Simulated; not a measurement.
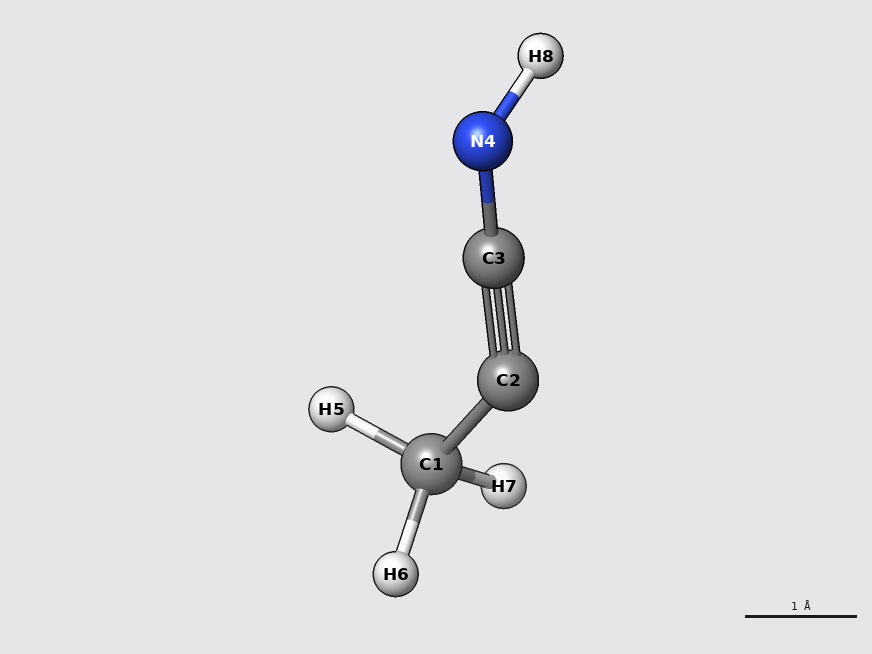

Charge −1, singlet. The geometry was computed by an optimisation with PBE0-D4/def2-TZVPD. No frequency run is at hand to confirm it as a minimum.

**How are the neighbours of atom 1 arranged?**

C1 has 4 neighbours (C2 at 1.48, H5 at 1.11, H6 at 1.10, H7 at 1.10 Å); the arrangement is tetrahedral.

**How are the neighbours of atom 4 arranged?**

N4 has 2 neighbours (C3 at 1.29, H8 at 1.02 Å); the arrangement is bent.

**How are the neighbours of atom 2 arranged?**

C2 has 2 neighbours (C1 at 1.48, C3 at 1.26 Å); the arrangement is bent.

**Describe the coordination of atom 3.**

C3 has 2 neighbours (C2 at 1.26, N4 at 1.29 Å); the arrangement is linear.

The PBE0-D4/def2-TZVPD relaxation behind this (8 atoms in its input) took 67 s (wall time) on 2 threads of Arm Neoverse V1. The host was shared, so the time is rough. The program was a development build.
